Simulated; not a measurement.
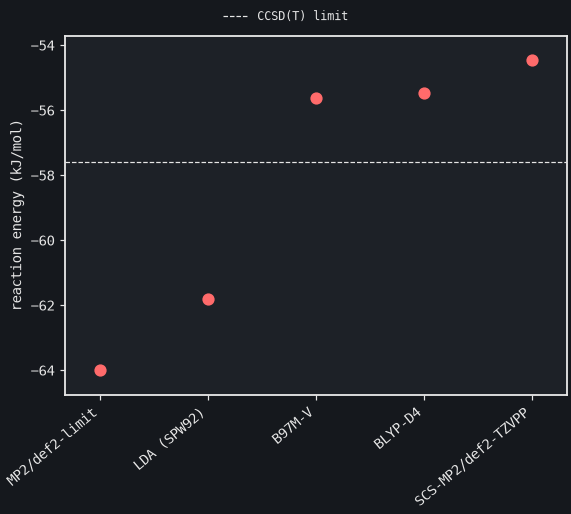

Electronic reaction energy of CH₅GeIO (C[O][GeH2][I]) + BH₃S (BS) → CH₅BS (BSC) + GeH₃OI ([OH][GeH2][I]) (SMILES in brackets) at several levels (functionals in def2-TZVPP unless a basis is named), isolated molecules at PBE0-D4 triple-zeta geometries, minima by their frequencies, no zero-point or thermal terms. The line is frozen-core CCSD(T) at the basis limit (MP2 extrapolated from triple and quadruple zeta, plus CCSD(T) less MP2 in a smaller set). The distance of SCS-MP2/def2-TZVPP to the limit includes basis error. Core potentials past Kr. The limit lies 4.2 kJ/mol from CCSD(T)/def2-TZVPP, so the line itself is uncertain by a part of that.

Question: Which level comes closest to the line (CCSD(T) limit), and which misses most?

Answer: Closest B97M-V (−55.6 kJ/mol), against −57.6 kJ/mol; farthest MP2/def2-limit (−64.0 kJ/mol).

Question: Give the values.

Answer:
```tsv
level	kJ/mol	less CCSD(T) limit
MP2/def2-limit	−64.0	−6.4
LDA (SPW92)	−61.8	−4.2
B97M-V	−55.6	2.0
BLYP-D4	−55.5	2.1
SCS-MP2/def2-TZVPP	−54.5	3.1
CCSD(T) limit	−57.6	0.0
```

Note: no scalar relativity up to krypton; outer-core shells are correlated without core-valence functions, which makes the correlated values less sure; spin-orbit coupling is left out, and with I it can shift these values; one conformer of each flexible molecule.
